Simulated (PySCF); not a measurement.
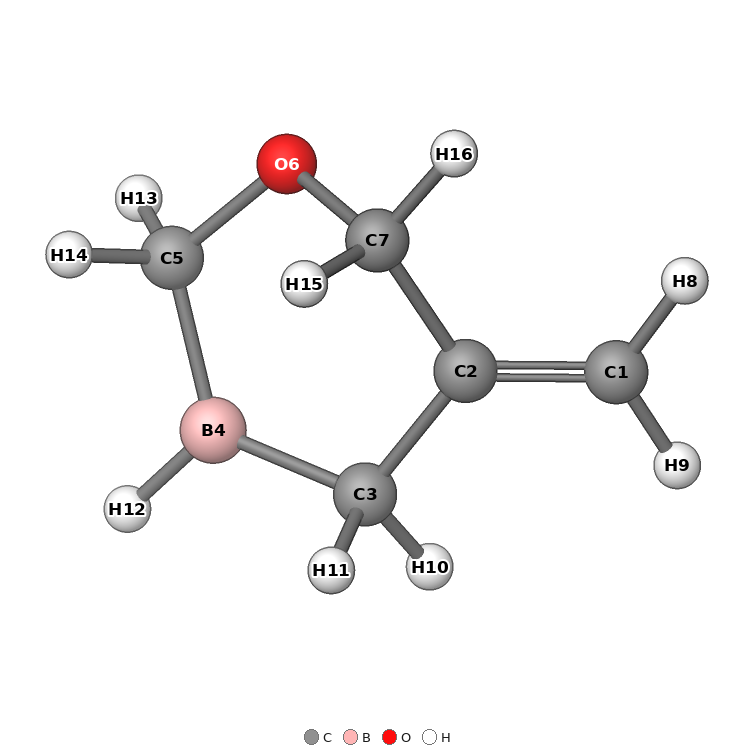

Computed geometry: GFN2-xTB optimisation. No frequency run is at hand to confirm it as a minimum. Properties computed with B3LYP/pcJ-1 indirect spin-spin coupling, non-relativistic, gas phase (PySCF 2.14.0). Isotopes: 11B, 13C, 1H, 17O.

Give the spin–spin coupling constants of these pairs, with the number of bonds between them: C3/B4, B4/C5, B4/H12, C2/B4, B4/H11, B4/H10, B4/H14, B4/H13, B4/O6, C1/B4, B4/C7.

```json
{"pair": "C3, B4", "bonds apart": "1", "J (Hz)": "46.2"}
{"pair": "B4, C5", "bonds apart": "1", "J (Hz)": "52.2"}
{"pair": "B4, H12", "bonds apart": "1", "J (Hz)": "133.9"}
{"pair": "C2, B4", "bonds apart": "2", "J (Hz)": "−3.0"}
{"pair": "B4, H11", "bonds apart": "2", "J (Hz)": "−5.3"}
{"pair": "B4, H10", "bonds apart": "2", "J (Hz)": "−3.6"}
{"pair": "B4, H14", "bonds apart": "2", "J (Hz)": "−0.9"}
{"pair": "B4, H13", "bonds apart": "2", "J (Hz)": "−2.1"}
{"pair": "B4, O6", "bonds apart": "2", "J (Hz)": "0.9"}
{"pair": "C1, B4", "bonds apart": "3", "J (Hz)": "2.5"}
{"pair": "B4, C7", "bonds apart": "3", "J (Hz)": "5.0"}
```

The geometry is semi-empirical. Around B such bond lengths and angles can be off by a tenth of an ångström or more and by several degrees, and values that hang on the shape move with them.

Cost: the B3LYP/pcJ-1 indirect spin-spin coupling run behind this (16 atoms in its input) took 2 min of wall time on one thread of Arm Neoverse N1, with a peak memory of 1.1 GiB. The host was shared, so the time is rough.
